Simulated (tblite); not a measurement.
**Geometry relaxation, with input and output: C7H11NOSi (part 1 of 2)**

C7H11NOSi, computed with GFN2-xTB geometry optimisation, gas phase (tblite 0.8.0).

It belongs to a series of runs on one base structure; here: H on C replaced by CH2CN.

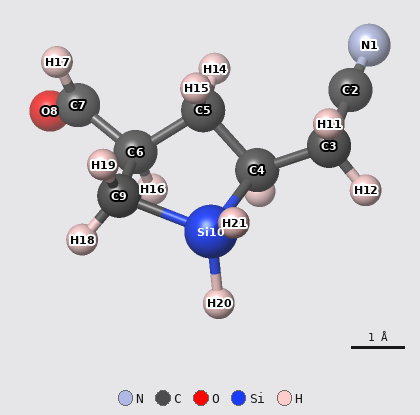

Figure 1. The starting structure (ball-and-stick view, seen at a tilt; atoms are numbered from 1 in the order of the input). Bond lengths as drawn: C–C 1.47 to 1.54 Å, C–H 1.08 to 1.12 Å, C–N 1.17 Å, C–O 1.23 Å, C–Si 1.88 to 1.89 Å and H–Si 1.45 Å.

### Results in brief

| quantity | value |
| --- | --- |
| outcome | converged |
| total energy | −796.0606 eV |
| hardware | 1 CPU thread, shared host |
| wall time | 0.65 s |
| peak memory | 0.18 GiB |

### Input
```
{"job": {"kind": "relax", "xc": "GFN2-xTB", "basis": "xTB"}, "charge": 0, "multiplicity": 1}
N      3.596100     1.601200    -0.142200
C      2.983200     0.606500    -0.125500
C      2.255000    -0.682500    -0.071200
C      0.829300    -0.324500    -0.452500
C      0.209500     0.663900     0.529700
C     -1.248100     0.654800     0.036500
C     -1.996500     1.815600     0.539400
O     -2.516900     2.643700    -0.214100
C     -1.816800    -0.695700     0.419400
Si    -0.379100    -1.745900    -0.201000
H      2.363100    -1.108300     0.917800
H      2.653600    -1.295100    -0.894600
H      0.764200     0.098300    -1.442000
H      0.669500     1.654300     0.497200
H      0.192700     0.247600     1.568300
H     -1.157700     0.661700    -1.063400
H     -2.134000     2.009700     1.625500
H     -2.737800    -0.908700    -0.174700
H     -1.939800    -0.838700     1.498100
H     -0.655500    -2.337900    -1.499500
H      0.057300    -2.703100     0.803000
```

The first line tells a small driver script what to run in tblite; the rest is the geometry in Å.

Launched with:
```bash
OMP_NUM_THREADS=1 python <driver script> task.json out
```

### Log
```
step      E/eV     max force
  0    -795.32070    3.249
  1    -795.33610    8.418
  2    -795.57560    3.368
  3    -795.61599    3.605
  4    -795.72615    0.994
  5    -795.77514    0.777
  6    -795.80824    0.832
  7    -795.82911    0.333
  8    -795.83954    0.292
  9    -795.85596    0.523
 10    -795.86809    0.458
 11    -795.88025    0.233
 12    -795.89231    0.212
 13    -795.90570    0.369
 14    -795.91715    0.334
 15    -795.92508    0.195
 16    -795.93142    0.220
 17    -795.93941    0.366
 18    -795.94988    0.490
 19    -795.96090    0.450
 20    -795.97048    0.250
 21    -795.97885    0.247
 22    -795.98742    0.372
 23    -795.99698    0.376
 24    -796.00609    0.261
 25    -796.01390    0.167
 26    -796.02056    0.168
 27    -796.02599    0.181
 28    -796.02980    0.133
 29    -796.03238    0.096
 30    -796.03454    0.090
 31    -796.03693    0.142
 32    -796.03956    0.108
 33    -796.04198    0.090
 34    -796.04382    0.152
 35    -796.04529    0.094
 36    -796.04651    0.072
 37    -796.04772    0.073
 38    -796.04898    0.089
 39    -796.05057    0.108
 40    -796.05191    0.094
 41    -796.05273    0.059
 42    -796.05322    0.058
 43    -796.05377    0.077
 44    -796.05457    0.093
 45    -796.05547    0.084
 46    -796.05614    0.053
 47    -796.05651    0.045
 48    -796.05677    0.047
 49    -796.05702    0.037
 50    -796.05722    0.026
 51    -796.05735    0.028
 52    -796.05744    0.037
 53    -796.05753    0.034
 54    -796.05761    0.023
 55    -796.05768    0.022
 56    -796.05776    0.026
 57    -796.05784    0.033
 58    -796.05794    0.029
 59    -796.05804    0.024
 60    -796.05814    0.023
 61    -796.05823    0.021
 62    -796.05831    0.020
 63    -796.05840    0.021
 64    -796.05850    0.029
 65    -796.05862    0.038
 66    -796.05877    0.032
 67    -796.05892    0.026
 68    -796.05906    0.024
 69    -796.05918    0.031
 70    -796.05931    0.044
 71    -796.05944    0.027
 72    -796.05956    0.023
 73    -796.05969    0.038
 74    -796.05982    0.039
 75    -796.05996    0.036
 76    -796.06006    0.024
 77    -796.06013    0.021
 78    -796.06021    0.033
 79    -796.06029    0.034
 80    -796.06037    0.028
 81    -796.06043    0.015
 82    -796.06048    0.014
 83    -796.06051    0.022
 84    -796.06054    0.015
 85    -796.06056    0.012
 86    -796.06057    0.009
```

### Trajectory as extended XYZ (Å, eV, eV/Å), 11 of the 87 frames kept, from step=0 to step=86
```
21
Properties=species:S:1:pos:R:3:forces:R:3 step=0 energy=-795.32070
N     3.5961    1.6012   -0.1422   -1.7670  -2.5710  -0.0340
C     2.9832    0.6065   -0.1255    1.7070   1.4050   0.3060
C     2.2550   -0.6825   -0.0712    0.8590   1.8320  -1.3130
C     0.8293   -0.3245   -0.4525    0.0460  -0.4050   1.3730
C     0.2095    0.6639    0.5297   -0.5570  -0.1600   0.3060
C    -1.2481    0.6548    0.0365    0.4870   0.3060   0.2100
C    -1.9965    1.8156    0.5394   -1.7380   2.3780  -1.3720
O    -2.5169    2.6437   -0.2141    0.8550  -1.3210   1.1550
C    -1.8168   -0.6957    0.4194   -0.4120  -0.6060  -0.5800
Si   -0.3791   -1.7459   -0.2010   -0.1880  -1.2130  -0.4610
H     2.3631   -1.1083    0.9178   -0.0120  -0.2040  -0.0260
H     2.6536   -1.2951   -0.8946    0.1870  -0.1670   0.5870
H     0.7642    0.0983   -1.4420    0.3600   0.1070  -0.3590
H     0.6695    1.6543    0.4972   -0.0430  -0.1030   0.1250
H     0.1927    0.2476    1.5683    0.4090   0.5670  -0.6280
H    -1.1577    0.6617   -1.0634   -0.6390   0.5600   0.2860
H    -2.1340    2.0097    1.6255    0.3800  -0.5920  -0.1120
H    -2.7378   -0.9087   -0.1747    0.4370   0.2290   0.9390
H    -1.9398   -0.8387    1.4981   -0.4490   0.3100  -0.3320
H    -0.6555   -2.3379   -1.4995   -0.0610  -0.2370  -0.1500
H     0.0573   -2.7031    0.8030    0.1400  -0.1140   0.0800
21
Properties=species:S:1:pos:R:3:forces:R:3 step=9 energy=-795.85596
N     3.5909    1.6018   -0.1415    0.0080  -0.1690   0.0110
C     3.0606    0.5880   -0.1130   -0.0930   0.0140  -0.0030
C     2.3019   -0.6420   -0.0950    0.1090   0.0080   0.0950
C     0.8334   -0.3557   -0.4043    0.0840   0.0090   0.0210
C     0.1848    0.6725    0.5277    0.0190   0.0210  -0.0760
C    -1.2701    0.6833    0.0378    0.0490   0.0040  -0.0550
C    -2.0536    1.8560    0.5283   -0.1370   0.2570  -0.1650
O    -2.5513    2.6780   -0.1998    0.1110  -0.3170   0.4010
C    -1.8113   -0.7103    0.3845   -0.0440   0.0050  -0.0490
Si   -0.3841   -1.8322   -0.2396   -0.1060   0.0490   0.0290
H     2.3935   -1.1108    0.8874    0.1040   0.0320   0.0550
H     2.7132   -1.3254   -0.8450    0.0200   0.0390   0.0570
H     0.7994    0.0661   -1.4134   -0.0110  -0.0570  -0.0570
H     0.6613    1.6544    0.4874   -0.0230  -0.0110  -0.1770
H     0.2412    0.3252    1.5664   -0.0940   0.0960  -0.0930
H    -1.2623    0.7809   -1.0529    0.0270   0.0160  -0.0570
H    -2.1085    1.9482    1.6250   -0.0880   0.0170   0.1690
H    -2.7680   -0.8921   -0.0979   -0.0360  -0.0010  -0.1020
H    -1.9948   -0.7959    1.4570    0.1160   0.0250  -0.0090
H    -0.6682   -2.4205   -1.5558    0.0510  -0.0500   0.1910
H     0.0833   -2.7525    0.8110   -0.0620   0.0150  -0.1860
21
Properties=species:S:1:pos:R:3:forces:R:3 step=17 energy=-795.93941
N     3.6340    1.5725   -0.1408    0.0080  -0.0690   0.0220
C     3.0741    0.5763   -0.0928   -0.0730   0.0810  -0.0650
C     2.3167   -0.6518   -0.0552    0.1420   0.0300   0.0900
C     0.8434   -0.3848   -0.3916    0.1190   0.0820  -0.0340
C     0.1778    0.7026    0.4630    0.0760   0.0430   0.0100
C    -1.2848    0.7186    0.0094    0.0790  -0.0350  -0.0790
C    -2.0790    1.8474    0.5973   -0.0960   0.1370  -0.2080
O    -2.6241    2.6863   -0.0716    0.0750  -0.1830   0.3080
C    -1.8196   -0.6803    0.3379    0.0160  -0.0660   0.0520
Si   -0.4025   -1.8302   -0.2464   -0.0240  -0.0920   0.0220
H     2.4622   -1.0941    0.9327   -0.1900  -0.0210   0.1030
H     2.7627   -1.3350   -0.7862   -0.1230  -0.0040  -0.0070
H     0.8397   -0.0138   -1.4195   -0.0300   0.0140  -0.1300
H     0.6575    1.6740    0.3398    0.0250   0.0390  -0.0660
H     0.2166    0.4350    1.5213    0.0750   0.0390   0.0420
H    -1.3046    0.8606   -1.0735   -0.0320   0.0370  -0.1250
H    -2.1260    1.8782    1.7032    0.0150  -0.0750   0.0050
H    -2.7892   -0.8668   -0.1175    0.0230   0.0180  -0.1010
H    -1.9653   -0.7568    1.4143   -0.0160  -0.0400   0.1020
H    -0.6572   -2.5158   -1.5111   -0.0210   0.0600  -0.0520
H     0.0589   -2.8052    0.7415   -0.0480   0.0030   0.1120
21
Properties=species:S:1:pos:R:3:forces:R:3 step=26 energy=-796.02056
N     3.6927    1.5291   -0.1390   -0.0360  -0.0860   0.0320
C     3.0895    0.5605   -0.0583   -0.0460   0.0080  -0.0430
C     2.2980   -0.6456    0.0107    0.1110  -0.0340   0.0350
C     0.8536   -0.3911   -0.4183    0.0900   0.1180  -0.0540
C     0.2032    0.7707    0.3384    0.0130   0.0750   0.0570
C    -1.2758    0.7521   -0.0522   -0.0220  -0.0040   0.0650
C    -2.0828    1.7773    0.6878   -0.1240   0.0570  -0.0590
O    -2.7311    2.6556    0.1901    0.0940  -0.0840  -0.0010
C    -1.7888   -0.6549    0.2888   -0.0650  -0.0340   0.0040
Si   -0.3877   -1.8379   -0.2330   -0.0700   0.0010  -0.0090
H     2.3416   -1.0358    1.0303    0.0170   0.0150   0.0430
H     2.7489   -1.3784   -0.6639    0.0470  -0.0650   0.0570
H     0.8862   -0.1028   -1.4712   -0.0080   0.0370  -0.1510
H     0.6769    1.7261    0.1089   -0.0110   0.0320  -0.1650
H     0.3032    0.6314    1.4168   -0.0540  -0.1100   0.0720
H    -1.3694    0.9373   -1.1283   -0.0020   0.0030   0.0660
H    -2.0736    1.6379    1.7861    0.0790  -0.0110   0.0860
H    -2.7418   -0.8420   -0.1955   -0.0760  -0.0450  -0.0480
H    -1.9650   -0.7263    1.3631   -0.0130   0.0310   0.0300
H    -0.6556   -2.5214   -1.4964    0.0350   0.0130  -0.0580
H    -0.0312   -2.8248    0.7893    0.0410   0.0820   0.0420
21
Properties=species:S:1:pos:R:3:forces:R:3 step=34 energy=-796.04382
N     3.7035    1.5035   -0.1279    0.0050  -0.0400  -0.0120
C     3.0971    0.5366   -0.0564   -0.0140   0.0370  -0.0020
C     2.2928   -0.6568    0.0293    0.0430  -0.0120   0.0350
C     0.8640   -0.3865   -0.4535    0.0210   0.0580   0.0090
C     0.2080    0.7846    0.2897   -0.0330   0.0400   0.0180
C    -1.2837    0.7500   -0.0530   -0.0500   0.0650  -0.0070
C    -2.0780    1.7510    0.7327   -0.0890   0.0620  -0.0220
O    -2.7533    2.6313    0.2762    0.1050  -0.1030   0.0380
C    -1.8011   -0.6592    0.2760   -0.0050   0.0500  -0.0270
Si   -0.3858   -1.8240   -0.2475   -0.0670   0.0040   0.0130
H     2.2980   -0.9967    1.0683   -0.0420   0.0220   0.0410
H     2.7652   -1.4339   -0.5781   -0.0350  -0.0070  -0.0310
H     0.9167   -0.1061   -1.5110    0.0400  -0.0290  -0.0170
H     0.6500    1.7410   -0.0022    0.0060  -0.0430   0.0460
H     0.3307    0.6672    1.3704    0.0350  -0.0060  -0.0210
H    -1.4022    0.9672   -1.1179   -0.0570  -0.0430  -0.0330
H    -2.0276    1.5790    1.8279    0.0430   0.0490   0.0290
H    -2.7485   -0.8486   -0.2240    0.0040  -0.0020  -0.0040
H    -1.9953   -0.7180    1.3497    0.0250  -0.0700  -0.0390
H    -0.6287   -2.5064   -1.5171    0.0110  -0.0310   0.0030
H    -0.0309   -2.7584    0.8225    0.0550  -0.0010  -0.0150
21
Properties=species:S:1:pos:R:3:forces:R:3 step=43 energy=-796.05377
N     3.7200    1.4805   -0.1364    0.0030  -0.0390  -0.0090
C     3.1002    0.5235   -0.0496   -0.0100   0.0270  -0.0070
C     2.2786   -0.6569    0.0525    0.0290   0.0080   0.0220
C     0.8641   -0.3797   -0.4692    0.0300   0.0220   0.0020
C     0.2001    0.7943    0.2617   -0.0080   0.0000   0.0020
C    -1.2997    0.7538   -0.0536   -0.0040   0.0040  -0.0140
C    -2.0718    1.7498    0.7615   -0.0310   0.0280  -0.0550
O    -2.7635    2.6264    0.3249    0.0450  -0.0550   0.0300
C    -1.8095   -0.6630    0.2571    0.0140   0.0110   0.0110
Si   -0.3843   -1.8171   -0.2641   -0.0350  -0.0010   0.0020
H     2.2563   -0.9654    1.1017   -0.0250  -0.0020   0.0050
H     2.7449   -1.4555   -0.5312   -0.0030  -0.0030   0.0170
H     0.9576   -0.1189   -1.5280   -0.0430   0.0360  -0.0150
H     0.6398    1.7497   -0.0342   -0.0270  -0.0160   0.0020
H     0.3465    0.6798    1.3400   -0.0330   0.0100  -0.0010
H    -1.4542    0.9726   -1.1136    0.0230   0.0240  -0.0230
H    -1.9739    1.5885    1.8542    0.0290   0.0170   0.0390
H    -2.7576   -0.8462   -0.2454    0.0390  -0.0170  -0.0010
H    -2.0012   -0.7519    1.3281   -0.0020  -0.0010   0.0060
H    -0.6089   -2.5260   -1.5214   -0.0040  -0.0250  -0.0010
H     0.0080   -2.7211    0.8196    0.0120  -0.0300  -0.0120
```

Hardware: one thread of Arm Neoverse V2. The machine was shared with other jobs.
